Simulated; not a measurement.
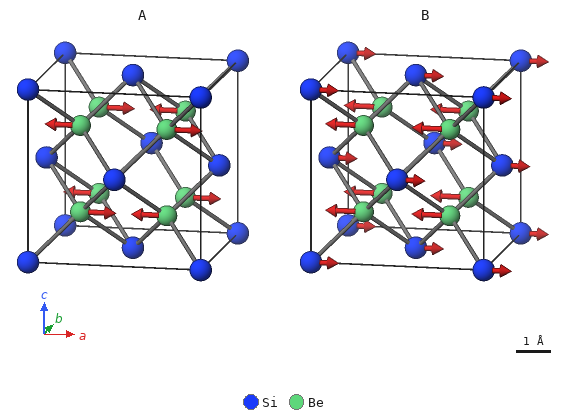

Modes of crystalline Be$_{2}$Si (a generated structure) at a fixed volume, space group Fm-3m (No. 225), at the zone centre (one member of each degenerate set). The red arrows give the relative displacements of the atoms. The picture is a ball-and-stick view of the conventional cell (4 times the calculation's cell), seen slightly off an axis. Lengths and directions refer to the drawn axes.

All numbers below come from DFT LDA, scalar-relativistic, plane waves, PAW.

The frequencies depend somewhat on the k-mesh and the smearing.

### Which are infrared-active and which Raman-active?

A is T₂g, Raman-active by symmetry (339 cm⁻¹). B is T₁u, infrared-active by symmetry (427 cm⁻¹). The crystal has a centre of inversion, so no mode is both. In a metal the free carriers screen the infrared response.

The LDA phonon run behind this took 11 s (wall time) on one thread of Intel Xeon Platinum 8559C (Emerald Rapids), with a peak memory of 0.58 GiB. The host was shared, and the program was a development build.
